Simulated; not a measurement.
**AlSi$_{16}$: molecular dynamics (part 1 of 4)**

AlSi$_{16}$ (defect cell, 17 atoms in the cell), computed with DFT PBEsol, scalar-relativistic, plane waves, PAW, PAW set soft_1, spin-polarised.

It belongs to a series of runs on one base structure; here: dynamics from the last frame of the run before. Figures and captions count atoms from 1; the log counts them from 0 in places.

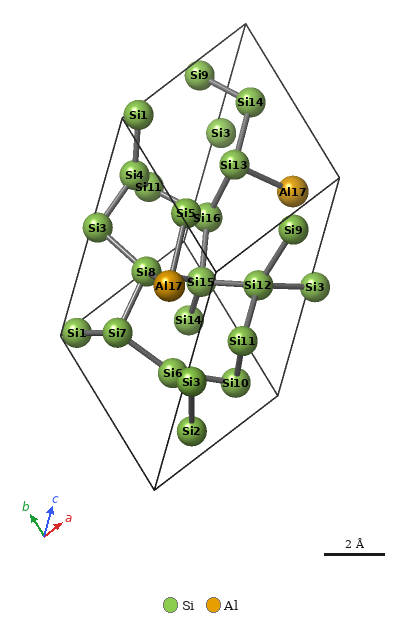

Figure 1. The starting structure (ball-and-stick view of the cell of the calculation, seen at an oblique angle; atoms are numbered from 1 in the order of the input). An atom can appear more than once, as a periodic image.

Summary

```json
{"quantity": "outcome", "value": "finished"}
{"quantity": "mean temperature over the second half", "value": "1546 K"}
{"quantity": "trajectory", "value": "80 steps, 160 fs"}
{"quantity": "ensemble", "value": "nvt_langevin"}
{"quantity": "temperature in the input", "value": "2100.0 K"}
{"quantity": "time step", "value": "2 fs"}
{"quantity": "electrons treated", "value": "67"}
{"quantity": "potential energy (free energy of the electrons) (last step)", "value": "−10459.5889 eV"}
{"quantity": "Fermi energy (last step)", "value": "6.924 eV"}
{"quantity": "net moment of the cell (last step)", "value": "0.00 μB"}
{"quantity": "integrated absolute moment (last step)", "value": "0.00 μB"}
{"quantity": "largest force (length of the vector) (last step)", "value": "3.526 eV/Å"}
{"quantity": "hardware", "value": "1 thread of Arm Neoverse V1, 24 GiB of memory available, shared host"}
{"quantity": "wall time", "value": "24 min"}
{"quantity": "peak memory", "value": "0.65 GiB"}
```

Remarks

The program warns: the PAW datasets were made with another functional; some starting moments were not kept. The k-point mesh is coarse for a cell of this size, so the results may not be converged. So short a trajectory is not equilibrated. The logged temperature at the start can lie below the typed one, since it is counted over all degrees of freedom.

The input
```yaml
crystal:
  lattice:
    - [0.0, 5.43, 5.43]
    - [5.43, 0.0, 5.43]
    - [5.43, 5.43, 0.0]
  atoms:
    - { symbol: Si, position: [0.08090302, -0.05535202, 0.01905133] }
    - { symbol: Si, position: [0.27999, 0.04599278, 0.11659421] }
    - { symbol: Si, position: [0.03802576, -0.02045251, 0.49596922] }
    - { symbol: Si, position: [0.20503892, -0.06282163, 0.69454631] }
    - { symbol: Si, position: [0.13058734, 0.43043607, -0.09048711] }
    - { symbol: Si, position: [0.36030222, 0.35924682, 0.12707225] }
    - { symbol: Si, position: [0.05755106, 0.63215819, 0.25051358] }
    - { symbol: Si, position: [0.16885866, 0.62664744, 0.48703978] }
    - { symbol: Si, position: [0.6657683, -0.00749734, -0.08758609] }
    - { symbol: Si, position: [0.72266963, 0.13778665, 0.08252659] }
    - { symbol: Si, position: [0.50514902, 0.02013825, 0.45125536] }
    - { symbol: Si, position: [0.67580258, 0.14127786, 0.54757019] }
    - { symbol: Si, position: [0.60614413, 0.51391155, -0.1325522] }
    - { symbol: Si, position: [0.74790213, 0.62485102, 0.01359875] }
    - { symbol: Si, position: [0.57913289, 0.49503976, 0.35525777] }
    - { symbol: Si, position: [0.68055404, 0.6544359, 0.49322972] }
    - { symbol: Al, position: [0.01392255, 0.32091061, 0.70410676], spin: 1.0 }
magnetization:
  spin_polarized: true
basis:
  ecutwfc: 420.0
kpoints:
  mp_grid: { grid: [2, 2, 2] }
hamiltonian:
  xc: pbesol
  pseudopotentials: { kind: paw, paw: { folder: soft_1 } }
scf:
  occupations: { method: fermi_dirac, width: 0.02 }
  lower_state_search: "off"
md:
  timestep: 2
  n_steps: 80
  ensemble: nvt_langevin
  temperature: 2100.0
  initial_velocities: maxwell_boltzmann
  seed: 537659
  friction: 0.01
```

Launch command:
```bash
dft run input.yaml --threads 1 --pin off --max-ram 3072MiB --backend cpu --events-out ev --progress --plain --runs-dir out
```

Output
```
Warning: md: disabling space-group detection — thermal motion breaks the input geometry's symmetry, so no spatial operation reduces the k-mesh or symmetrises the density; time reversal is kept, so that k and −k are solved as one point where they differ and the mesh holds both, and exact exchange and, on two spinor components, a DFT+U term hold to it where the run has them: on two components no moment then forms, and a state that bears one, which a typed moment (crystal.atoms[].spin; refused beside efield: under a hybrid functional) reaches, can lie lower, under hf by electronvolts; crystal.symmetry.detect: false (a key that needs symmetry detection or time reversal refuses this as the deck is read) with time_reversal: false beside it drops time reversal too
Warning: [file] the record states the generating functional pbe (its physics header spells it `PBE`), which answers neither for hamiltonian.xc's functional nor for the pbesol family's — results may be inconsistent (PPs are generated against a specific XC)
Warning: [file] the record states the generating functional pbe (its physics header spells it `PBE`), which answers neither for hamiltonian.xc's functional nor for the pbesol family's — results may be inconsistent (PPs are generated against a specific XC)
Engine: dft, aarch64-unknown-linux-gnu
Pseudopotentials: kind: paw
Pseudopotential: Si, paw, valence charge 4, recommended cutoff 420 eV (normal), [file]
Pseudopotential: Al, paw, valence charge 3, recommended cutoff 420 eV (normal), [file]
Functional definition: PBEsol
  exchange = pbesol_x
  correlation = pbesol_c
Crystal: 17 atoms, lattice volume = 320.206 Å³
Basis set: ecut = 420 eV, 6231 PW (Γ), exchange–correlation on 108×108×108 points (8 copies of the dense FFT grid, shifted against one another)
Bands: 51, of which v1, the nominal top of the filled ones, is band 34 counted from 1 (33 counted from 0)
Symmetry: 1 space group operations
k-points: 8
Non-local potential: Si, projectors of the file, l = 0: 2, l = 1: 2, l = 2: 1
Non-local potential: Al, projectors of the file, l = 0: 2, l = 1: 2, l = 2: 1
PAW form: soft (Blöchl's): semilocal exchange-correlation on the pseudo side does not see the compensation charge
PAW frozen core: Si, regenerated for the run's functional, and the local potential with it (the file was generated under x = pbe(κ = 0.804, μ = 0.2195149727645171), c = pbe(β = 0.06672455060314922))
PAW frozen core: Al, regenerated for the run's functional, and the local potential with it (the file was generated under x = pbe(κ = 0.804, μ = 0.2195149727645171), c = pbe(β = 0.06672455060314922))
PAW one-centre angular grid: Si, 110 points (default); XC on 64 Gauss nodes
PAW one-centre angular grid: Al, 110 points (default); XC on 64 Gauss nodes
Initial density: superposition of atomic densities (chi_scale 0.1, normalization cell)
Starting moments: Σ|m| = 1 μB on 1 of 17 sites
Initial wavefunctions: pseudopotential atomic-orbital guess
Functional: x = pbesol(κ = 0.804, μ = 0.12345679012345678), c = pbesol(β = 0.046)
SCF iter   1: F=—  HF=-10463.255841 eV  |F-HF|=—  |Δ(HF+E_count)|=         —  Δρ=2.08e-2 (↑2.08e-2 ↓2.04e-2)  dr2=5.91e0  dr2_m=3.82e-2  M=0.213 μB ∫|m|=0.349 μB  β_m=0.30  ethr=3.10e-3  ⟨swp⟩=7.6  Hψ=4437  notcnv=0  defer=56
preconditioner: auto → Kerker (q_TF=auto, 2.102 Å⁻¹)  [metal: Δε(μ)=0.030 eV  Ē_g=7.708 eV  σ=0.020 eV  W_gap=0.35  n_scr=58 (ndim 8)  ℏωp=17.0 eV  f_vac=0.000  D(μ)=5.78/eV (n_scr^D=26)]
spin=Collinear: Kerker preconditioning applied to the charge; magnetization (m = ρ↑ − ρ↓) channel mixes plain (no charge-response kernel on spin).
SCF iter   2: F=—  HF=-10462.555850 eV  |F-HF|=—  |Δ(HF+E_count)|=   7.00e-1  Δρ=1.57e-2 (↑1.57e-2 ↓1.54e-2)  dr2=3.41e0  dr2_m=2.19e-2  M=0.173 μB ∫|m|=0.293 μB  β_m=0.30  ethr=3.10e-3  ⟨swp⟩=1.0  Hψ=944  notcnv=0  defer=75
SCF iter   3: F=—  HF=-10461.605119 eV  |F-HF|=—  |Δ(HF+E_count)|=   9.51e-1  Δρ=3.13e-3 (↑2.75e-3 ↓3.13e-3)  dr2=1.03e-1  dr2_m=1.09e-2  M=0.207 μB ∫|m|=0.270 μB  β_m=0.30  ethr=3.10e-3  ⟨swp⟩=3.1  Hψ=1390  notcnv=0  defer=75
SCF iter   4: F=—  HF=-10461.611175 eV  |F-HF|=—  |Δ(HF+E_count)|=   6.06e-3  Δρ=2.32e-3 (↑2.05e-3 ↓2.32e-3)  dr2=5.37e-2  dr2_m=6.69e-3  M=0.173 μB ∫|m|=0.229 μB  β_m=0.30  ethr=1.53e-4  ⟨swp⟩=2.0  Hψ=1046  notcnv=0  defer=158
SCF iter   5: F=—  HF=-10461.615511 eV  |F-HF|=—  |Δ(HF+E_count)|=   4.34e-3  Δρ=1.32e-3 (↑1.25e-3 ↓1.32e-3)  dr2=6.06e-3  dr2_m=4.07e-3  M=0.154 μB ∫|m|=0.201 μB  β_m=0.30  ethr=8.02e-5  ⟨swp⟩=3.0  Hψ=1200  notcnv=0  defer=158
SCF iter   6: F=—  HF=-10461.620715 eV  |F-HF|=—  |Δ(HF+E_count)|=   5.20e-3  Δρ=9.85e-4 (↑9.39e-4 ↓9.85e-4)  dr2=1.47e-3  dr2_m=2.54e-3  M=0.128 μB ∫|m|=0.169 μB  β_m=0.30  ethr=9.04e-6  ⟨swp⟩=2.5  Hψ=1006  notcnv=0  defer=158
SCF iter   7: F=—  HF=-10461.624330 eV  |F-HF|=—  |Δ(HF+E_count)|=   3.62e-3  Δρ=7.49e-4 (↑7.49e-4 ↓7.41e-4)  dr2=2.54e-4  dr2_m=1.60e-3  M=0.108 μB ∫|m|=0.144 μB  β_m=0.30  ethr=2.19e-6  ⟨swp⟩=2.1  Hψ=1059  notcnv=0  defer=158
Mixer restart at iter 7: flushing history
spin-set hold released at iteration 7 (site moments contracting): the magnetisation degrees of freedom join the quasi-Newton model from the next iteration; the mixer history was flushed
SCF iter   8: F=—  HF=-10461.626477 eV  |F-HF|=—  |Δ(HF+E_count)|=   2.15e-3  Δρ=5.97e-4 (↑5.97e-4 ↓5.88e-4)  dr2=1.68e-4  dr2_m=1.01e-3  M=0.093 μB ∫|m|=0.123 μB  β_m=0.58  ethr=3.79e-7  ⟨swp⟩=2.1  Hψ=1134  notcnv=0  defer=158
SCF iter   9: F=—  HF=-10461.630221 eV  |F-HF|=—  |Δ(HF+E_count)|=   3.74e-3  Δρ=1.13e-4 (↑1.13e-4 ↓1.06e-4)  dr2=1.49e-5  dr2_m=3.42e-5  M=0.034 μB ∫|m|=0.044 μB  β_m=0.82  ethr=2.50e-7  ⟨swp⟩=3.1  Hψ=1651  notcnv=0  defer=158
SCF iter  10: F=—  HF=-10461.630353 eV  |F-HF|=—  |Δ(HF+E_count)|=   1.32e-4  Δρ=3.65e-5 (↑3.65e-5 ↓3.54e-5)  dr2=1.64e-6  dr2_m=3.69e-6  M=0.014 μB ∫|m|=0.017 μB  β_m=0.91  ethr=2.23e-8  ⟨swp⟩=3.5  Hψ=1726  notcnv=0  defer=158
SCF iter  11: F=—  HF=-10461.630372 eV  |F-HF|=—  |Δ(HF+E_count)|=   1.95e-5  Δρ=1.01e-5 (↑1.01e-5 ↓1.01e-5)  dr2=5.61e-8  dr2_m=2.95e-7  M=0.004 μB ∫|m|=0.004 μB  β_m=0.96  ethr=1.49e-10  ⟨swp⟩=3.0  Hψ=3522  notcnv=0
iter 12 did not close the SCF: its close was put off for a magnetic moment that had not settled (scf_convergence_deferred on its scf_iter line)
SCF iter  12: F=-10461.630374 eV  HF=-10461.630374 eV  |F-HF|=4.60e-8  |Δ(HF+E_count)|=   1.39e-6  Δρ=2.72e-6 (↑2.72e-6 ↓2.61e-6)  dr2=5.42e-9  dr2_m=2.04e-8  M=0.001 μB ∫|m|=0.001 μB  β_m=0.98  ethr=8.37e-11  ⟨swp⟩=5.0  Hψ=2723  notcnv=0
iter 13 did not close the SCF: its close was put off for a magnetic moment that had not settled (scf_convergence_deferred on its scf_iter line)
SCF iter  13: F=-10461.630374 eV  HF=-10461.630374 eV  |F-HF|=2.72e-9  |Δ(HF+E_count)|=   9.17e-8  Δρ=6.91e-7 (↑6.91e-7 ↓6.70e-7)  dr2=8.49e-10  dr2_m=1.29e-9  M=0.000 μB ∫|m|=0.000 μB  β_m=0.99  ethr=8.09e-12  ⟨swp⟩=1.3  Hψ=2583  notcnv=0
iter 14 did not close the SCF: its close was put off for a magnetic moment that had not settled (scf_convergence_deferred on its scf_iter line)
SCF iter  14: F=-10461.630374 eV  HF=-10461.630374 eV  |F-HF|=1.93e-10  |Δ(HF+E_count)|=   5.94e-9  Δρ=1.90e-7 (↑1.77e-7 ↓1.90e-7)  dr2=8.93e-11  dr2_m=9.15e-11  M=0.000 μB ∫|m|=0.000 μB  β_m=0.99  ethr=1.27e-12  ⟨swp⟩=1.0  Hψ=2524  notcnv=0
SCF iter  15: F=-10461.630374 eV  HF=-10461.630374 eV  |F-HF|=1.82e-11  |Δ(HF+E_count)|=  4.24e-10  Δρ=5.63e-8 (↑5.63e-8 ↓4.81e-8)  dr2=8.56e-12  dr2_m=7.36e-12  M=0.000 μB ∫|m|=0.000 μB  ethr=1.00e-12  ⟨swp⟩=1.0  Hψ=2051  notcnv=0
WARN: the starting moments were not kept: the SCF closed with an absolute magnetisation of 1.7e-5 μB, where they sum to 1 μB in size (1 site). That is at most 0.1 of that sum. Measured as dr2_m measures the in/out step, that magnetisation stands 8.7e-12 eV from none, at or under the dr2_threshold of 1.0e-7 eV: it is no larger than a step whose dr2_m would equal this threshold. The system may hold no moment; this SCF shows only that its start led to no more than that. To try another start: raise the starting moments (crystal.atoms[].spin, magnetization.per_species, magnetization.initial_magnetization, or on a non-collinear deck that types none of these the spinor_matrix: blocks that start its atoms; where the total moment is fixed, keep their sum and leave initial_magnetization as it is; typed ones take the place of any that the run laid by itself, positive ones on a crystal's lanthanoids without a Hubbard term where scf.initial_density.shell_occupations: [] is typed) or, if the notice of its spin-set hold's release reads "site moments contracting" or "site moments show no strong build", lengthen the hold (scf.mixing.spin_hold: { on: { confirm: 4 } }). Each may lead to a state that holds a moment. A second SCF, from the converged charge density, with the starting moments and any scf.initial_density.shell_occupations laid on it anew, would have followed, and was not run: the deck does not ask for one (magnetization.retry_lost_moments is false, the default). To let it run, set magnetization.retry_lost_moments: true and run the deck again, where that key's refused combinations let it; where memory then withholds it, that run's warning says so.
SCF 1 converged in 15 iterations: F = -10461.630374 eV  dr2 = 8.56e-12
  greatest PAW one-centre occupation: 0.666 electrons in one spin orbital (limit 2), on the Si atom at site 5 (counted from 0), in its partial waves of l = 0
md step     0: t =     0.00 fs  T =  1976.5 K  F+E_penalty+E_count = -10461.63037377 eV  E_kin = 4.343136 eV  (15 SCF iters)
Initial density: handed on by an earlier stage of this run
Starting moments: Σ|m| = 1 μB on 1 of 17 sites; this step starts from the density that it was given
Initial wavefunctions: those handed on with the density
iter 1 solved again at ethr=5.08e-5 eV; its pass at ethr=3.10e-3 eV (dr2=3.40e-2 eV) is discarded
SCF iter   1: F=—  HF=-10461.674106 eV  |F-HF|=—  |Δ(HF+E_count)|=         —  Δρ=1.22e-3 (↑1.22e-3 ↓1.21e-3)  dr2=3.66e-2  dr2_m=2.89e-5  M=-0.001 μB ∫|m|=0.009 μB  β_m=0.30  ethr=5.08e-5  ⟨swp⟩=6.6  Hψ=4008  notcnv=0  defer=1
preconditioner: auto → Resta (q_TF=auto, 2.102 Å⁻¹)  ε∞=6.0  [insulator: Δε(μ)=0.055 eV  Ē_g=7.590 eV  σ=0.020 eV  W_gap=0.59  n_scr=58 (ndim 8)  ℏωp=17.0 eV  f_vac=0.000  D(μ)=6.55/eV (n_scr^D=50)  ε∞_Penn≈6.0]
spin=Collinear: Resta preconditioning applied to the charge; magnetization (m = ρ↑ − ρ↓) channel mixes plain (no charge-response kernel on spin).
[...]
the starting moments were not kept: the SCF closed with an absolute magnetisation of 5.3e-5 μB, where they sum to 1 μB in size (1 site). That is at most 0.1 of that sum. Measured as dr2_m measures the in/out step, that magnetisation stands 6.6e-11 eV from none, at or under the dr2_threshold of 1.0e-7 eV: it is no larger than a step whose dr2_m would equal this threshold.
  greatest PAW one-centre occupation: 0.665 electrons in one spin orbital (limit 2), on the Si atom at site 5 (counted from 0), in its partial waves of l = 0
md step     1: t =     2.00 fs  T =  2006.2 K  F+E_penalty+E_count = -10461.66580491 eV  E_kin = 4.408560 eV  (9 SCF iters)
[... from here on the SCF iterations and repeated set-up lines of each step are left out, up to the last step ...]
md step     2: t =     4.00 fs  T =  2009.4 K  F+E_penalty+E_count = -10461.62906010 eV  E_kin = 4.415516 eV  (9 SCF iters)
md step     3: t =     6.00 fs  T =  1846.5 K  F+E_penalty+E_count = -10461.53835417 eV  E_kin = 4.057567 eV  (8 SCF iters)
md step     4: t =     8.00 fs  T =  1856.6 K  F+E_penalty+E_count = -10461.41804325 eV  E_kin = 4.079771 eV  (8 SCF iters)
md step     5: t =    10.00 fs  T =  1810.9 K  F+E_penalty+E_count = -10461.28345960 eV  E_kin = 3.979218 eV  (7 SCF iters)
md step     6: t =    12.00 fs  T =  1694.8 K  F+E_penalty+E_count = -10461.14513178 eV  E_kin = 3.724169 eV  (8 SCF iters)
md step     7: t =    14.00 fs  T =  1602.8 K  F+E_penalty+E_count = -10461.03150117 eV  E_kin = 3.522052 eV  (8 SCF iters)
md step     8: t =    16.00 fs  T =  1537.3 K  F+E_penalty+E_count = -10461.00249731 eV  E_kin = 3.378156 eV  (8 SCF iters)
md step     9: t =    18.00 fs  T =  1516.6 K  F+E_penalty+E_count = -10461.03781380 eV  E_kin = 3.332553 eV  (7 SCF iters)
md step    10: t =    20.00 fs  T =  1531.4 K  F+E_penalty+E_count = -10461.08640586 eV  E_kin = 3.365182 eV  (7 SCF iters)
md step    11: t =    22.00 fs  T =  1366.0 K  F+E_penalty+E_count = -10461.12472869 eV  E_kin = 3.001759 eV  (7 SCF iters)
md step    12: t =    24.00 fs  T =  1607.0 K  F+E_penalty+E_count = -10461.15389239 eV  E_kin = 3.531362 eV  (7 SCF iters)
md step    13: t =    26.00 fs  T =  1714.6 K  F+E_penalty+E_count = -10461.15972252 eV  E_kin = 3.767674 eV  (8 SCF iters)
md step    14: t =    28.00 fs  T =  1931.9 K  F+E_penalty+E_count = -10461.12800887 eV  E_kin = 4.245284 eV  (9 SCF iters)
md step    15: t =    30.00 fs  T =  1777.8 K  F+E_penalty+E_count = -10461.05589000 eV  E_kin = 3.906633 eV  (9 SCF iters)
md step    16: t =    32.00 fs  T =  1568.3 K  F+E_penalty+E_count = -10460.95211956 eV  E_kin = 3.446244 eV  (8 SCF iters)
md step    17: t =    34.00 fs  T =  1450.6 K  F+E_penalty+E_count = -10460.81778797 eV  E_kin = 3.187678 eV  (8 SCF iters)
md step    18: t =    36.00 fs  T =  1744.3 K  F+E_penalty+E_count = -10460.67052758 eV  E_kin = 3.833021 eV  (8 SCF iters)
md step    19: t =    38.00 fs  T =  1662.1 K  F+E_penalty+E_count = -10460.53085321 eV  E_kin = 3.652403 eV  (7 SCF iters)
md step    20: t =    40.00 fs  T =  1583.5 K  F+E_penalty+E_count = -10460.38835172 eV  E_kin = 3.479721 eV  (7 SCF iters)
md step    21: t =    42.00 fs  T =  1363.4 K  F+E_penalty+E_count = -10460.25383156 eV  E_kin = 2.995872 eV  (7 SCF iters)
md step    22: t =    44.00 fs  T =  1305.2 K  F+E_penalty+E_count = -10460.18124505 eV  E_kin = 2.868148 eV  (7 SCF iters)
md step    23: t =    46.00 fs  T =  1093.4 K  F+E_penalty+E_count = -10460.15921900 eV  E_kin = 2.402753 eV  (7 SCF iters)
md step    24: t =    48.00 fs  T =  1168.2 K  F+E_penalty+E_count = -10460.19062043 eV  E_kin = 2.566920 eV  (7 SCF iters)
md step    25: t =    50.00 fs  T =  1146.1 K  F+E_penalty+E_count = -10460.26838571 eV  E_kin = 2.518562 eV  (6 SCF iters)
md step    26: t =    52.00 fs  T =  1132.8 K  F+E_penalty+E_count = -10460.37314808 eV  E_kin = 2.489203 eV  (9 SCF iters)
md step    27: t =    54.00 fs  T =  1207.9 K  F+E_penalty+E_count = -10460.50898908 eV  E_kin = 2.654189 eV  (8 SCF iters)
md step    28: t =    56.00 fs  T =  1314.3 K  F+E_penalty+E_count = -10460.65771851 eV  E_kin = 2.888007 eV  (10 SCF iters)
md step    29: t =    58.00 fs  T =  1559.8 K  F+E_penalty+E_count = -10460.82194921 eV  E_kin = 3.427530 eV  (8 SCF iters)
md step    30: t =    60.00 fs  T =  1760.5 K  F+E_penalty+E_count = -10461.00331156 eV  E_kin = 3.868658 eV  (9 SCF iters)
md step    31: t =    62.00 fs  T =  1752.3 K  F+E_penalty+E_count = -10461.17482713 eV  E_kin = 3.850565 eV  (8 SCF iters)
md step    32: t =    64.00 fs  T =  1774.4 K  F+E_penalty+E_count = -10461.30551229 eV  E_kin = 3.899086 eV  (8 SCF iters)
md step    33: t =    66.00 fs  T =  1800.7 K  F+E_penalty+E_count = -10461.35936594 eV  E_kin = 3.956979 eV  (7 SCF iters)
md step    34: t =    68.00 fs  T =  1739.8 K  F+E_penalty+E_count = -10461.33610414 eV  E_kin = 3.823016 eV  (7 SCF iters)
md step    35: t =    70.00 fs  T =  1712.9 K  F+E_penalty+E_count = -10461.24875251 eV  E_kin = 3.763936 eV  (7 SCF iters)
md step    36: t =    72.00 fs  T =  1675.8 K  F+E_penalty+E_count = -10461.10196710 eV  E_kin = 3.682517 eV  (7 SCF iters)
md step    37: t =    74.00 fs  T =  1649.3 K  F+E_penalty+E_count = -10460.91031694 eV  E_kin = 3.624294 eV  (7 SCF iters)
md step    38: t =    76.00 fs  T =  1405.4 K  F+E_penalty+E_count = -10460.70851881 eV  E_kin = 3.088185 eV  (7 SCF iters)
md step    39: t =    78.00 fs  T =  1293.8 K  F+E_penalty+E_count = -10460.54001699 eV  E_kin = 2.843081 eV  (7 SCF iters)
md step    40: t =    80.00 fs  T =  1247.1 K  F+E_penalty+E_count = -10460.39635697 eV  E_kin = 2.740385 eV  (7 SCF iters)
md step    41: t =    82.00 fs  T =  1272.7 K  F+E_penalty+E_count = -10460.28255802 eV  E_kin = 2.796701 eV  (7 SCF iters)
md step    42: t =    84.00 fs  T =  1417.0 K  F+E_penalty+E_count = -10460.23106609 eV  E_kin = 3.113721 eV  (7 SCF iters)
```
